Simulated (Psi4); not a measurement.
**Run report: CH6Ge, single-point calculation**

- system: CH6Ge
- method: HF/cc-pVTZ, RHF (Psi4 1.11)

The geometry comes from this level: PBE0-D4/def2-TZVP.

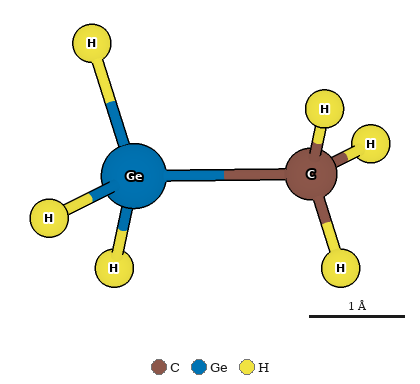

Figure 1. The input geometry (ball-and-stick view, seen at a tilt). Sticks mark near contacts.

Input file (ch6ge.py)
```python
import psi4

psi4.set_memory(1600000000)
psi4.set_num_threads(1)
psi4.set_output_file('output.dat', False)

molecule = psi4.geometry("""
0 1
C     -0.310900     0.190300    -0.971400
Ge     0.296900    -0.181900     0.846700
H     -1.380100     0.404200    -0.976500
H      0.218800     1.052200    -1.378400
H     -0.124600    -0.669400    -1.616000
H      0.030700     1.028200     1.760100
H      1.807100    -0.479600     0.857700
H     -0.445700    -1.401200     1.422100
symmetry c1
""")

options = {'basis': 'cc-pVTZ', 'reference': 'rhf', 'scf_type': 'df'}
psi4.set_options(options)

e, wfn = psi4.energy('hf', molecule=molecule, return_wfn=True)
print(f'total energy {e:.8f} hartree = {e * 27.211386:.5f} eV')
```

Launched with:
```bash
python ch6ge.py
```

Output
```
Psi4 1.11 release

   => Loading Basis Set <=

    Name: CC-PVTZ
    Role: ORBITAL
    Keyword: BASIS

         ---------------------------------------------------------
                                   SCF
                              RHF Reference
                        1 Threads,   1525 MiB Core
         ---------------------------------------------------------

  ==> Geometry <==

    Molecular point group: c1
    Full point group: C1

    Geometry (in Angstrom), charge = 0, multiplicity = 1:

       Center              X                  Y                   Z               Mass
    ------------   -----------------  -----------------  -----------------  -----------------
         C           -0.510136725844     0.312394205967    -1.525959522651    12.000000000000
         GE           0.097663274156    -0.059805794033     0.292140477349    73.921177761000
         H           -1.579336725844     0.526294205967    -1.531059522651     1.007825032230
         H            0.019563274156     1.174294205967    -1.932959522651     1.007825032230
         H           -0.323836725844    -0.547305794033    -2.170559522651     1.007825032230
         H           -0.168536725844     1.150294205967     1.205540477349     1.007825032230
         H            1.607863274156    -0.357505794033     0.303140477349     1.007825032230
         H           -0.644936725844    -1.279105794033     0.867540477349     1.007825032230

  Running in c1 symmetry.

  Rotational constants: A =      1.78301  B =      0.28701  C =      0.28701 [cm^-1]
  Rotational constants: A =  53453.15475  B =   8604.42618  C =   8604.37848 [MHz]
  Nuclear repulsion =  119.994906959666309

  Charge       = 0
  Multiplicity = 1
  Electrons    = 44
  Nalpha       = 22
  Nbeta        = 22

  ==> Algorithm <==

  SCF Algorithm Type is DF.
  DIIS enabled.
  MOM disabled.
  Fractional occupation disabled.
  Guess Type is SAD.
  Energy threshold   = 1.00e-06
  Density threshold  = 1.00e-06
  Integral threshold = 1.00e-12

  ==> Primary Basis <==

  Basis Set: CC-PVTZ
    Blend: CC-PVTZ
    Number of shells: 61
    Number of basis functions: 157
    Number of Cartesian functions: 174
    Spherical Harmonics?: true
    Max angular momentum: 3

   => Loading Basis Set <=

    Name: (CC-PVTZ AUX)
    Role: JKFIT
    Keyword: DF_BASIS_SCF

  ==> Integral Setup <==

  DFHelper Memory: AOs need 0.092 GiB; user supplied 1.118 GiB.
  SCF_SUBTYPE=INCORE selected. In-core MEM_DF algorithm will be used.
  Using in-core AOs.

  ==> MemDFJK: Density-Fitted J/K Matrices <==

    J tasked:                   Yes
    K tasked:                   Yes
    wK tasked:                   No
    Memory [MiB]:              1144
    Algorithm:                 Core
    Schwarz Cutoff:           1E-12
    Mask sparsity (%):       0.4219
    Fitting Condition:        1E-10

   => Auxiliary Basis Set <=

  Basis Set: (CC-PVTZ AUX)
    Blend: CC-PVTZ-JKFIT
    Number of shells: 136
    Number of basis functions: 466
    Number of Cartesian functions: 575
    Spherical Harmonics?: true
    Max angular momentum: 4

  Minimum eigenvalue in the overlap matrix is 1.6999836540E-03.
  Reciprocal condition number of the overlap matrix is 2.4796065018E-04.
    Using symmetric orthogonalization.

  ==> Pre-Iterations <==

  SCF Guess: Superposition of Atomic Densities via on-the-fly atomic UHF (no occupation information).

   -------------------------
    Irrep   Nso     Nmo
   -------------------------
     A        157     157
   -------------------------
    Total     157     157
   -------------------------

  ==> Iterations <==

                           Total Energy        Delta E     RMS |[F,P]|

   @DF-RHF iter SAD: -2112.56910548468204   -2.11257e+03   0.00000e+00
   @DF-RHF iter   1: -2115.64171853700918   -3.07261e+00   1.30708e-02 DIIS/ADIIS
   @DF-RHF iter   2: -2116.31960185821117   -6.77883e-01   1.01218e-02 DIIS/ADIIS
   @DF-RHF iter   3: -2116.77065649264387   -4.51055e-01   5.63335e-04 DIIS/ADIIS
   @DF-RHF iter   4: -2116.77504750323715   -4.39101e-03   1.44018e-04 DIIS/ADIIS
   @DF-RHF iter   5: -2116.77544929738087   -4.01794e-04   3.58642e-05 DIIS
   @DF-RHF iter   6: -2116.77548277644382   -3.34791e-05   1.13167e-05 DIIS
   @DF-RHF iter   7: -2116.77548654503062   -3.76859e-06   2.48622e-06 DIIS
   @DF-RHF iter   8: -2116.77548675407570   -2.09045e-07   5.33800e-07 DIIS
  Energy and wave function converged.

  ==> Post-Iterations <==

    Orbital Energies [Eh]
    ---------------------

    Doubly Occupied:

       1A   -405.214039     2A    -52.121924     3A    -46.209133
       4A    -46.209133     5A    -46.208864     6A    -11.216709
       7A     -7.167381     8A     -5.142925     9A     -5.142925
      10A     -5.142128    11A     -1.618602    12A     -1.618602
      13A     -1.617628    14A     -1.614592    15A     -1.614591
      16A     -0.944970    17A     -0.704847    18A     -0.563977
      19A     -0.563941    20A     -0.456466    21A     -0.456453
      22A     -0.437556

    Virtual:

      23A      0.121691    24A      0.161678    25A      0.161680
      26A      0.184289    27A      0.196539    28A      0.219276
      29A      0.219282    30A      0.290993    31A      0.290994
      32A      0.342559    33A      0.342566    34A      0.352328
      35A      0.371995    36A      0.427733    37A      0.427741
      38A      0.450718    39A      0.477611    40A      0.477622
      41A      0.546194    42A      0.630511    43A      0.630547
      44A      0.643431    45A      0.727271    46A      0.727281
      47A      0.743338    48A      0.815172    49A      0.815182
      50A      0.830639    51A      0.837058    52A      1.007559
      53A      1.007572    54A      1.041130    55A      1.064647
      56A      1.139220    57A      1.139231    58A      1.176724
      59A      1.176738    60A      1.194157    61A      1.268613
      62A      1.268632    63A      1.326245    64A      1.326252
      65A      1.346294    66A      1.407255    67A      1.420268
      68A      1.420284    69A      1.505005    70A      1.513398
      71A      1.513434    72A      1.552193    73A      1.552202
      74A      1.558410    75A      1.591681    76A      1.649292
      77A      1.649303    78A      1.762959    79A      1.762999
      80A      1.772032    81A      1.836550    82A      1.858813
      83A      1.858831    84A      2.082494    85A      2.082522
      86A      2.128339    87A      2.565082    88A      2.565154
      89A      2.568617    90A      2.742678    91A      3.010079
      92A      3.020914    93A      3.020939    94A      3.071649
      95A      3.071692    96A      3.125283    97A      3.218267
      98A      3.218303    99A      3.310218   100A      3.310297
     101A      3.327087   102A      3.448635   103A      3.448650
     104A      3.449818   105A      3.515607   106A      3.515615
     107A      3.604087   108A      3.615399   109A      3.651991
     110A      3.652008   111A      3.677076   112A      3.728427
     113A      3.728468   114A      3.749698   115A      3.833913
     116A      3.833959   117A      3.872623   118A      3.885135
     119A      3.885159   120A      3.967448   121A      4.026075
     122A      4.026133   123A      4.104325   124A      4.104359
     125A      4.131651   126A      4.158578   127A      4.158842
     128A      4.158851   129A      4.182427   130A      4.275512
     131A      4.313247   132A      4.313287   133A      4.384157
     134A      4.384205   135A      4.399999   136A      4.418705
     137A      4.476964   138A      4.476973   139A      4.539727
     140A      4.539740   141A      4.576304   142A      4.840277
     143A      5.007403   144A      5.007461   145A      5.073304
     146A      5.073421   147A      5.238097   148A      5.301874
     149A      5.428745   150A      5.428972   151A      5.452124
     152A      5.590490   153A      5.621767   154A      5.621905
     155A      6.223296   156A      6.223366   157A     13.105675

    Final Occupation by Irrep:
              A
    DOCC [    22 ]
    NA   [    22 ]
    NB   [    22 ]

  @DF-RHF Final Energy: -2116.77548675407570

   => Energetics <=

    Nuclear Repulsion Energy =            119.9949069596663094
    One-Electron Energy =               -3189.5664469326457038
    Two-Electron Energy =                 952.7960532189034666
    Total Energy =                      -2116.7754867540757004

Computation Completed

Properties will be evaluated at   0.000000,   0.000000,   0.000000 [a0]

Properties computed using the SCF density matrix

 Multipole Moments:

 ------------------------------------------------------------------------------------
     Multipole            Electronic (a.u.)      Nuclear  (a.u.)        Total (a.u.)
 ------------------------------------------------------------------------------------

 L = 1.  Multiply by 2.5417464519 to convert [e a0] to [Debye]
 Dipole X            :          1.8494463           -1.9366215           -0.0871751
 Dipole Y            :         -1.1326148            1.1858883            0.0532735
 Dipole Z            :          5.5325350           -5.7931803           -0.2606453
 Magnitude           :                                                    0.2799528

 ------------------------------------------------------------------------------------

	total time  =          3 seconds =       0.05 minutes
```

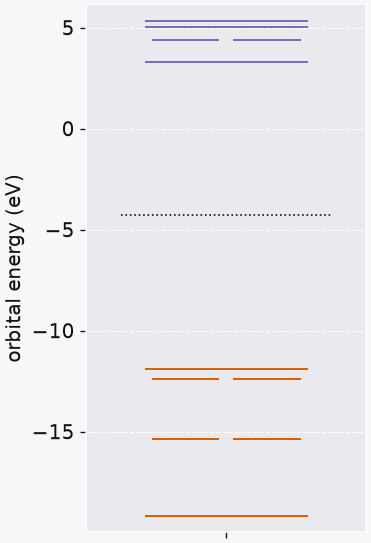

Figure 2. Orbital energies near the frontier; the dotted line parts filled from empty levels, and levels within 0.02 eV of each other stand side by side. Highest filled −11.91 eV, lowest empty 3.31 eV, 15.22 eV apart.

Summary

| quantity | value |
| --- | --- |
| outcome | converged |
| total energy | −2116.775487 hartree |
| basis functions | 157 |
| HOMO | −11.91 eV |
| LUMO | 3.31 eV |
| dipole moment | 0.71 D |
| hardware | 1 thread of Intel Xeon (Sapphire Rapids), 16 GiB of memory available, shared host |
| wall time | 4.8 s |
| peak memory | 0.68 GiB |
